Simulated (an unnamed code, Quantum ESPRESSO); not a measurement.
# Thickness dependence of honeycomb GeSe, part 4 of 7

Aim: screening, gap and ionisation potential of honeycomb GeSe against the number of layers.

Quantum ESPRESSO 7.5; plane-wave DFT, PBE, SG15 norm-conserving pseudopotentials; geometry by the unnamed code with PAW datasets.

So far. Step 6 (Potential by pp.x, 1 layer): The slope in the vacuum is 0.100 eV/Å for an applied 0.10 V/Å, as it should be. Step 7 (Bands along a path, 1 layer: no field): Along this path the valence top lies between K and Γ and the conduction bottom between Γ and M.

## Step 9: Geometry from the unnamed code, 2 layers

Level of this step: plane-wave DFT, PBE-D3(BJ), unnamed-code PAW (unnamed code).

System of this step: honeycomb GeSe, 2 layers, AA' stacking. The cell holds 4 atoms: 2 Se and 2 Ge. Its edges and angles: a = 3.670 Å, b = 3.670 Å, c = 23.200 Å, α = 90.0°, β = 90.0°, γ = 120.0°. It derives from GeSe. Vacuum lies along c.

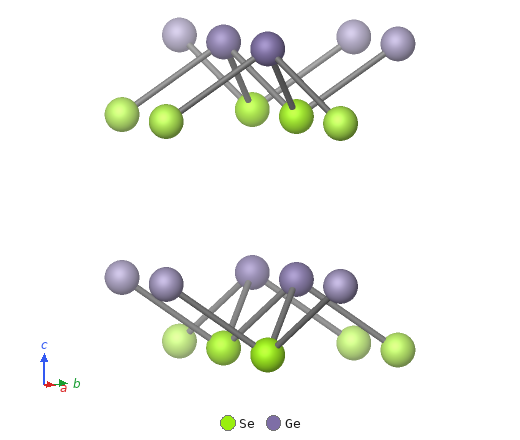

The cell of this step (selenium green, germanium purple). 2×1×1 cells are drawn. Some periodic images of atoms are drawn too.

input.yaml

```yaml
crystal:
  lattice:
    - [3.67, 0.0, 0.0]
    - [-1.835, 3.1783132319, 0.0]
    - [0.0, 0.0, 23.2]
  atoms:
    - { symbol: Se, position: [0.6666666667, 0.3333333333, 0.3663793103] }
    - { symbol: Ge, position: [0.3333333333, 0.6666666667, 0.4288793103] }
    - { symbol: Se, position: [0.3333333333, 0.6666666667, 0.5711206897] }
    - { symbol: Ge, position: [0.6666666667, 0.3333333333, 0.6336206897] }
kpoints:
  mp_grid: { grid: [12, 12, 1] }
hamiltonian:
  xc: pbe
  dispersion: d3bj
scf:
  occupations: { method: fermi_dirac, width: 0.05 }
  convergence: { dr2_threshold: 1.0e-08 }
efield:
  axis: 3
  dipole_correction: true
  ramp_position: 0.97
  ramp_width: 0.04
relax:
  f_tol: 0.01
  cell: { fix: [c, alpha, beta] }
output:
  write_potential: true
  write_density: true
  volumetric_format: npy
```

Started as:

```
$ dft run input.yaml --threads 4 --pin off --max-ram 16384MiB --backend cpu --events-out ev --progress --plain --runs-dir out
```

Numbers of over 12 decimals in the logs are rounded to 6 here.

Log:

```text
[...]
Crystal: 4 atoms, lattice volume = 270.614 Å³
Basis set: ecut = 420 eV, 5285 PW (Γ), exchange–correlation on 50×50×320 points (8 copies of the dense FFT grid, shifted against one another)
Bands: 36, of which v1, the nominal top of the filled ones, is band 30 counted from 1 (29 counted from 0)
Symmetry: 6 space group operations
[...]
k-points: 19 of 144 (time reversal used)
[...]
SCF iter   1: F=—  HF=-19529.712445 eV  |F-HF|=—  |Δ(HF+E_count)|=         —  Δρ=1.72e-3  dr2=5.05e-2  ethr=1.77e-3  p=0.123 e·Å  D=8.22e-2 V/Å  ΔV_dip=-1.91 eV  dr2_dipole=2.91e-2  V_vac-E_F(+/−)=3.60/5.51 eV  ⟨swp⟩=7.6  Hψ=2911  notcnv=0
[...]
SCF iter   9: F=-19529.705190 eV  HF=-19529.705190 eV  |F-HF|=5.33e-8  |Δ(HF+E_count)|=   1.90e-7  Δρ=1.40e-6  dr2=7.21e-9  ethr=1.67e-11  p=0.067 e·Å  D=4.51e-2 V/Å  ΔV_dip=-1.05 eV  dr2_dipole=3.52e-10  V_vac-E_F(+/−)=3.95/5.00 eV  ⟨swp⟩=6.8  Hψ=4070  notcnv=0
SCF 1 converged in 9 iterations: F = -19529.705190 eV  dr2 = 7.21e-9
[...]
relax step   1: F+E_penalty+E_count = -19529.70518968 eV  Δ(F+E_penalty+E_count) = +0.000e0 eV  max|allowed force component| = 3.736e-1 eV/Å  Δτ_max = 0.0000 Å  P = -0.023 GPa  Ω = 270.614 Å³  fix = [c, alpha, beta]  reactions: c +0.562 GPa  (9 SCF iters, accepted)
Crystal: 4 atoms, lattice volume = 269.458 Å³
Basis set: ecut = 420 eV, 5237 PW (Γ), exchange–correlation on 50×50×320 points (8 copies of the dense FFT grid, shifted against one another)
[...]
SCF iter  10: F=-19529.758883 eV  HF=-19529.758883 eV  |F-HF|=3.51e-9  |Δ(HF+E_count)|=   1.59e-8  Δρ=5.51e-7  dr2=8.22e-10  ethr=1.67e-11  p=0.057 e·Å  D=3.83e-2 V/Å  ΔV_dip=-0.89 eV  dr2_dipole=2.94e-12  V_vac-E_F(+/−)=4.09/4.98 eV  ⟨swp⟩=8.1  Hψ=3935  notcnv=0
SCF 2 converged in 10 iterations: F = -19529.758883 eV  dr2 = 8.22e-10
relax step   2: F+E_penalty+E_count = -19529.75888251 eV  Δ(F+E_penalty+E_count) = -5.369e-2 eV  max|allowed force component| = 2.945e-1 eV/Å  Δτ_max = 0.1949 Å  P = +0.037 GPa  Ω = 269.458 Å³  energy of the carried Pulay correction = +4.857e-5 eV  fix = [c, alpha, beta]  reactions: c +0.443 GPa  (10 SCF iters, accepted)
Crystal: 4 atoms, lattice volume = 268.213 Å³
Basis set: ecut = 420 eV, 5153 PW (Γ), exchange–correlation on 50×50×320 points (8 copies of the dense FFT grid, shifted against one another)
[...]
SCF iter   8: F=-19529.763976 eV  HF=-19529.763976 eV  |F-HF|=1.74e-9  |Δ(HF+E_count)|=   1.89e-8  Δρ=4.62e-7  dr2=6.29e-10  ethr=1.67e-11  p=0.056 e·Å  D=3.81e-2 V/Å  ΔV_dip=-0.88 eV  dr2_dipole=8.28e-13  V_vac-E_F(+/−)=4.10/4.99 eV  ⟨swp⟩=8.0  Hψ=3671  notcnv=0
SCF 3 converged in 8 iterations: F = -19529.763976 eV  dr2 = 6.29e-10
relax step   3: F+E_penalty+E_count = -19529.76397581 eV  Δ(F+E_penalty+E_count) = -5.093e-3 eV  max|allowed force component| = 2.249e-1 eV/Å  Δτ_max = 0.0168 Å  P = +0.025 GPa  Ω = 268.213 Å³  energy of the carried Pulay correction = +1.011e-4 eV  fix = [c, alpha, beta]  reactions: c +0.339 GPa  (8 SCF iters, accepted)
[...]
relax step   4: F+E_penalty+E_count = -19529.77157239 eV  Δ(F+E_penalty+E_count) = -7.597e-3 eV  max|allowed force component| = 4.437e-2 eV/Å  Δτ_max = 0.0674 Å  P = +0.013 GPa  Ω = 264.000 Å³  energy of the carried Pulay correction = +2.806e-4 eV  fix = [c, alpha, beta]  reactions: c -0.006 GPa  (9 SCF iters, accepted)
[...]
relax step   5: F+E_penalty+E_count = -19529.77185450 eV  Δ(F+E_penalty+E_count) = -2.821e-4 eV  max|allowed force component| = 1.976e-3 eV/Å  Δτ_max = 0.0186 Å  P = -0.005 GPa  Ω = 264.535 Å³  energy of the carried Pulay correction = +2.576e-4 eV  fix = [c, alpha, beta]  reactions: c +0.001 GPa  (8 SCF iters, accepted)
[...]
SCF iter   3: F=-19529.771604 eV  HF=-19529.771604 eV  |F-HF|=6.41e-9  |Δ(HF+E_count)|=   2.66e-8  Δρ=1.68e-6  dr2=8.05e-9  ethr=1.67e-11  p=0.054 e·Å  D=3.70e-2 V/Å  ΔV_dip=-0.86 eV  dr2_dipole=2.49e-9  V_vac-E_F(+/−)=4.16/5.02 eV  ⟨swp⟩=8.2  Hψ=4255  notcnv=0
SCF 6 converged in 3 iterations: F = -19529.771604 eV  dr2 = 8.05e-9
relax step   6: F+E_penalty+E_count = -19529.77160379 eV  Δ(F+E_penalty+E_count) = +2.507e-4 eV  max|allowed force component| = 2.056e-3 eV/Å  Δτ_max = 0.0000 Å  P = -0.005 GPa  Ω = 264.535 Å³  fix = [c, alpha, beta]  reactions: c +0.001 GPa  stress off target by 7.73e-3 GPa on what of the cell is left free  SCF on the basis re-selected at this cell (its energy is not comparable with the rows above)  (3 SCF iters)
[...]
SCF converged after 3 iterations
Free energy (F): -19529.771604 eV
[...]
Internal energy: -19529.771604 eV  (E = F + TS)
E sigma→0 (E₀):  -19529.771604 eV
Entropy (-TS):   -0.000000 eV (-0.000 meV/atom)
Fermi energy:    0.144860 eV
Dipole field:    D = 0.037074 V/Å  (p = 0.054199 e·Å, saw-weighted, corrected)
Work function:   Φ+ = 4.1619 eV   Φ− = 5.0220 eV
[...]
--- Forces (eV/Å), atoms counted from 1 ---
  atom   1  Se    -0.00000000    -0.00000000    -0.00127405
  atom   2  Ge    -0.00000000    -0.00000000     0.00029652
  atom   3  Se     0.00000000     0.00000000    -0.00107339
  atom   4  Ge     0.00000000     0.00000000     0.00205802
  max |Σ_I F_I| component: 7.10e-6 eV/Å
--- Stress (GPa, compression-positive) ---
       -0.007733      -0.000000       0.000000
        0.000000      -0.007733       0.000000
        0.000000       0.000000       0.001101
  P = ⅓ Tr σ = -0.0048 GPa (-0.048 kbar)
--- Band table (eV; the first three rows and the last of 19) ---
  k-point 0: bands = [... 26 lower, -1.3046, -0.8615, -0.8615, -0.8475, 1.3255, 2.0297, 3.4202, 3.4202, ... 2 higher]
  k-point 1: bands = [... 26 lower, -1.5579, -1.4430, -1.0004, -0.7332, 1.7757, 2.4048, 3.2325, 3.5416, ... 2 higher]
  k-point 2: bands = [... 26 lower, -1.7766, -1.6837, -1.3348, -0.6816, 1.7561, 2.2831, 3.3024, 3.7746, ... 2 higher]
  k-point 18: bands = [... 26 lower, -3.4761, -2.9593, -2.2448, -1.7635, 1.0935, 1.6886, 3.1657, 3.4687, ... 2 higher]
--- Relaxed structure (5 steps of the walk, 5 accepted, 1 SCFs on fresh bases) ---
[...]
cell:  # Å, volume = 264.5349 Å³
    - [3.628542, 0, 0]
    - [-1.814271, 3.142410, 0]
    - [0, 0, 23.2]
  atoms:
    - { symbol: Se, position: [0.666667, 0.333333, 0.355210] }
    - { symbol: Ge, position: [0.333333, 0.666667, 0.417897] }
    - { symbol: Se, position: [0.333333, 0.666667, 0.582052] }
    - { symbol: Ge, position: [0.666667, 0.333333, 0.644842] }
```

Run time: 23 s. Hardware: 4 threads of Arm Neoverse V1, shared host; peak memory 0.62 GiB; 89 s of CPU time.

The steps of the relaxation:

| step | energy less that of the first step (eV) | largest force component (eV/Å) | pressure (GPa) | volume (Å³) |
| --- | --- | --- | --- | --- |
| 1 | 0.0000 | 0.3736 | -0.02 | 270.61 |
| 2 | -0.0537 | 0.2945 | 0.04 | 269.46 |
| 3 | -0.0588 | 0.2249 | 0.02 | 268.21 |
| 4 | -0.0664 | 0.0444 | 0.01 | 264.00 |
| 5 | -0.0667 | 0.0020 | -0.01 | 264.53 |
| 6* | -0.0664 | 0.0021 | 0.00 | 264.53 |

Relaxation steps marked * repeat the geometry before them on a plane-wave basis chosen anew for their cell, so energy and pressure can jump there.

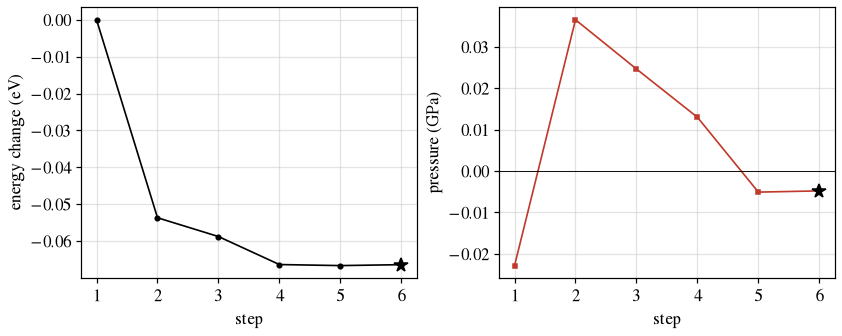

Energy and pressure along the relaxation. Stars mark steps on a basis chosen anew.

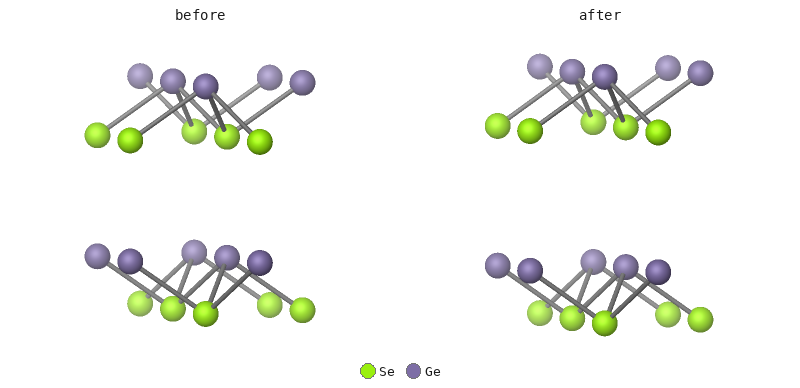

The structure before and after the relaxation, drawn at the same scale.

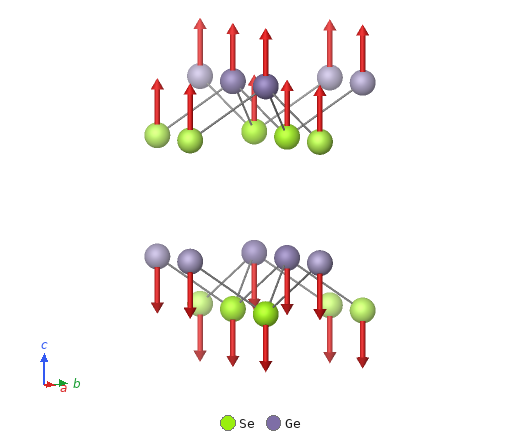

Displacements in the relaxation, exaggerated, measured against the changing cell; the longest in the cell stands for 0.26 Å. 2×1×1 cells are drawn. Some periodic images of atoms are drawn too.

| cell as run | before | after | change |
| --- | --- | --- | --- |
| a (Å) | 3.670 | 3.629 | -1.1 % |
| b (Å) | 3.670 | 3.629 | -1.1 % |

The atoms that moved most (Å, along periodic axes as changes of fractional coordinates times the final cell, across vacuum about the mean position):

| atom | dx | dy | dz | length |
| --- | --- | --- | --- | --- |
| Ge4 | 0.000 | 0.000 | 0.260 | 0.260 |
| Se1 | 0.000 | 0.000 | -0.259 | 0.259 |
| Ge2 | 0.000 | 0.000 | -0.255 | 0.255 |
| Se3 | 0.000 | 0.000 | 0.254 | 0.254 |

Final coordinates:

```xyz
4
Lattice="3.6285 0.0000 0.0000 -1.8143 3.1424 0.0000 0.0000 0.0000 23.2000" Properties=species:S:1:pos:R:3
Se    1.8143    1.0475    8.2409
Ge    0.0000    2.0949    9.6952
Se    0.0000    2.0949   13.5036
Ge    1.8143    1.0475   14.9603
```

Read from the output:

```
free energy                                                      : -19529.7716 eV
Fermi energy                                                     : 0.1449 eV
gap by band count                                                : 1.564 eV
dipole along the normal                                          : 0.05420 e·Å
vacuum level at the upper face over a Fermi level inside the gap : 4.162 eV
vacuum level at the lower face over a Fermi level inside the gap : 5.022 eV
```

## Step 10: SCF with pw.x, 2 layers: no field

Level of this step: plane-wave DFT, PBE, SG15 norm-conserving pseudopotentials (Quantum ESPRESSO 7.5).

n2.f0.in

```
&control
  prefix = 'n2.f0'
  outdir = './out'
  pseudo_dir = './pseudo'
  calculation = 'scf'
  tprnfor = .true.
  tefield = .true.
  dipfield = .true.
/
&system
  ibrav = 0
  nat = 4
  ntyp = 2
  ecutwfc = 60
  ecutrho = 240
  occupations = 'smearing'
  smearing = 'fd'
  degauss = 0.004
  edir = 3
  emaxpos = 0.97
  eopreg = 0.04
  eamp = 0.0
  nbnd = 24
/
&electrons
  conv_thr = 1e-09
  mixing_beta = 0.4
  electron_maxstep = 120
  mixing_mode = 'plain'
/
ATOMIC_SPECIES
  Se  78.9710  Se_ONCV_PBE-1.2.upf
  Ge  72.6300  Ge_ONCV_PBE-1.2.upf
CELL_PARAMETERS angstrom
  3.62854219186662 0.00000000000000 -0.00000000000000
  -1.81427109593331 3.14240971686017 -0.00000000000000
  -0.00000000000000 -0.00000000000000 23.20000000000000
ATOMIC_POSITIONS crystal
  Se  0.666666666667 0.333333333333 0.355209612451
  Ge  0.333333333333 0.666666666667 0.417897198499
  Se  0.333333333333 0.666666666667 0.582051610411
  Ge  0.666666666667 0.333333333333 0.644841578640
K_POINTS automatic
  12 12 1 0 0 0
```

Started as:

```
$ OMP_NUM_THREADS=1 mpirun -n 4 pw.x -nk 4 -in n2.f0.in > n2.f0.out
```

Log:

```text
[banner, memory and clock lines left out]
Program PWSCF v.7.5 starts
[...]
number of electrons       =        40.00
     number of Kohn-Sham states=           24
     kinetic-energy cutoff     =      60.0000  Ry
     charge density cutoff     =     240.0000  Ry
[...]
number of k points=    74  Fermi-Dirac smearing, width (Ry)=  0.0040
[...]
Dense  grid:   111925 G-vectors     FFT dimensions: (  36,  36, 225)
[...]
negative rho (up, down):  2.406E-04 0.000E+00
[...]
Starting wfcs are random
[...]
negative rho (up, down):  2.495E-05 0.000E+00
[...]
estimated scf accuracy    <       0.11851004 Ry
[...]
negative rho (up, down):  1.893E-05 0.000E+00
[...]
estimated scf accuracy    <       0.84845905 Ry
[...]
negative rho (up, down):  7.730E-06 0.000E+00
[...]
estimated scf accuracy    <       0.02217339 Ry
[...]
negative rho (up, down):  1.854E-06 0.000E+00
[...]
estimated scf accuracy    <       0.00777513 Ry
[...]
negative rho (up, down):  3.033E-07 0.000E+00
[...]
estimated scf accuracy    <       0.00323365 Ry
[...]
estimated scf accuracy    <       0.00013830 Ry
[...]
estimated scf accuracy    <       0.00002349 Ry
[...]
estimated scf accuracy    <       0.00000364 Ry
[...]
estimated scf accuracy    <       0.00000023 Ry
[...]
estimated scf accuracy    <       0.00000002 Ry
[...]
Total length         42.0880 bohr
[...]
estimated scf accuracy    <          3.6E-09 Ry
[...]
Computed dipole along edir(3) :
        Dipole                0.1003 Ry au,          0.2550 Debye
        Dipole field          0.0007 Ry au,
        Potential amp.       -0.0594 Ry
        Total length         42.0880 bohr
[...]
the Fermi energy is     0.1448 ev
!    total energy              =    -321.01907571 Ry
     estimated scf accuracy    <          3.8E-10 Ry
     smearing contrib. (-TS)   =      -0.00000001 Ry
     internal energy E=F+TS    =    -321.01907570 Ry
[...]
one-electron contribution =   -1442.40183383 Ry
     hartree contribution      =     726.64616055 Ry
     xc contribution           =     -42.95839179 Ry
     ewald contribution        =     437.69491853 Ry
     electric field correction =       0.00007085 Ry
     convergence has been achieved in  12 iterations
[...]
Total force =     0.003903     Total SCF correction =     0.000049
[...]
```

Read from the output:

- free energy: -4367.6870 eV
- Fermi energy: 0.1448 eV
- dipole along the normal: 0.05309 e·Å
- valence top, on the run's zero: -0.6703 eV
- conduction bottom, on the run's zero: 0.8861 eV
- gap by band count: 1.556 eV

## Step 11: Potential by pp.x, 2 layers

n2.f0.pot.in

```
&inputpp
  prefix = 'n2.f0'
  outdir = './out'
  filplot = 'n2.f0.pot.dat'
  plot_num = 11
/
```

Started as:

```
$ OMP_NUM_THREADS=1 mpirun -n 4 pp.x -in n2.f0.pot.in > n2.f0.pot.out
```

Read from the output:

| Item | Value |
| --- | --- |
| slope of the potential above | 1.21e-4 eV/Å |
| upper vacuum line continued to the top atoms, over the valence top | 4.983 eV |
| slope of the potential below | -2.65e-5 eV/Å |
| lower vacuum line continued to the bottom atoms, over the valence top | 5.826 eV |
| vacuum level at the upper face over the valence top of the mesh | 4.984 eV |
| vacuum level at the lower face over the valence top of the mesh | 5.826 eV |

## Step 12: Self-consistent run, 2 layers: field 0.1 V/Å

n2.f1.in is the input of step 10 with these lines changed:

```diff
@@ -1,3 +1,3 @@
 &control
-  prefix = 'n2.f0'
+  prefix = 'n2.f1'
   outdir = './out'
@@ -21,3 +21,3 @@
   eopreg = 0.04
-  eamp = 0.0
+  eamp = 0.00194469
   nbnd = 24
@@ -29,2 +29,3 @@
   mixing_mode = 'plain'
+  startingpot = 'file'
 /
```

Started as:

```
$ cp -r out/n2.f0.save out/n2.f1.save
$ OMP_NUM_THREADS=1 mpirun -n 4 pw.x -nk 4 -in n2.f1.in > n2.f1.out
```

Log:

```text
[banner, memory and clock lines left out]
Program PWSCF v.7.5 starts
[...]
number of electrons       =        40.00
     number of Kohn-Sham states=           24
     kinetic-energy cutoff     =      60.0000  Ry
     charge density cutoff     =     240.0000  Ry
[...]
number of k points=    74  Fermi-Dirac smearing, width (Ry)=  0.0040
[...]
Dense  grid:   111925 G-vectors     FFT dimensions: (  36,  36, 225)
     The initial density is read from file :
[...]
Starting wfcs are random
[...]
estimated scf accuracy    <       0.00978790 Ry
[...]
estimated scf accuracy    <       0.05582244 Ry
[...]
estimated scf accuracy    <       0.00001016 Ry
[...]
estimated scf accuracy    <       0.00001892 Ry
[...]
estimated scf accuracy    <       0.00000421 Ry
[...]
estimated scf accuracy    <       0.00000013 Ry
[...]
estimated scf accuracy    <       0.00000009 Ry
[...]
estimated scf accuracy    <          1.4E-09 Ry
[...]
estimated scf accuracy    <          2.6E-09 Ry
[...]
Computed dipole along edir(3) :
        Dipole                0.1978 Ry au,          0.5027 Debye
        Dipole field          0.0014 Ry au,
        E field amplitude [Ha a.u.]:  1.9447E-03
        Potential amp.        0.0465 Ry
        Total length         42.0880 bohr
[...]
the Fermi energy is     0.1728 ev
!    total energy              =    -321.01965552 Ry
     estimated scf accuracy    <          5.3E-11 Ry
     smearing contrib. (-TS)   =      -0.00000001 Ry
     internal energy E=F+TS    =    -321.01965551 Ry
[...]
one-electron contribution =   -1442.36544881 Ry
     hartree contribution      =     726.61132135 Ry
     xc contribution           =     -42.95995271 Ry
     ewald contribution        =     437.69491853 Ry
     electric field correction =      -0.00049386 Ry
     convergence has been achieved in  10 iterations
[...]
Total force =     0.003818     Total SCF correction =     0.000020
[...]
```

This step gave:

```
free energy                          : -4367.6949 eV
Fermi energy                         : 0.1728 eV
dipole along the normal              : 0.1047 e·Å
valence top, on the run's zero       : -0.6719 eV
conduction bottom, on the run's zero : 0.9432 eV
gap by band count                    : 1.615 eV
```

## Step 13: Potential by pp.x, 2 layers

n2.f1.pot.in

```
&inputpp
  prefix = 'n2.f1'
  outdir = './out'
  filplot = 'n2.f1.pot.dat'
  plot_num = 11
/
```

Started as:

```
$ OMP_NUM_THREADS=1 mpirun -n 4 pp.x -in n2.f1.pot.in > n2.f1.pot.out
```

Numbers from this step:

* slope of the potential above: 0.1001 eV/Å
* upper vacuum line continued to the top atoms, over the valence top: 4.923 eV
* slope of the potential below: 0.09996 eV/Å
* lower vacuum line continued to the bottom atoms, over the valence top: 5.912 eV

The slope in the vacuum is 0.100 eV/Å for an applied 0.10 V/Å, as it should be.

(Continued in part 5 of 7.)

[Logs are printed without paths, hosts, clocks, repeated set-up lines and the standing remarks that a program may print on its own settings, such as how far it seeks lower states.]

[Hosts, paths, dates, database ids (printed as entryN), source tags and the programs' standing remarks are cut or masked in the printed files.]

[Maps of the electrostatic potential energy from the unnamed code leave out the sawtooth potential of an applied field or a dipole correction, so their vacuum need not be flat; planar profiles and work functions include it.]
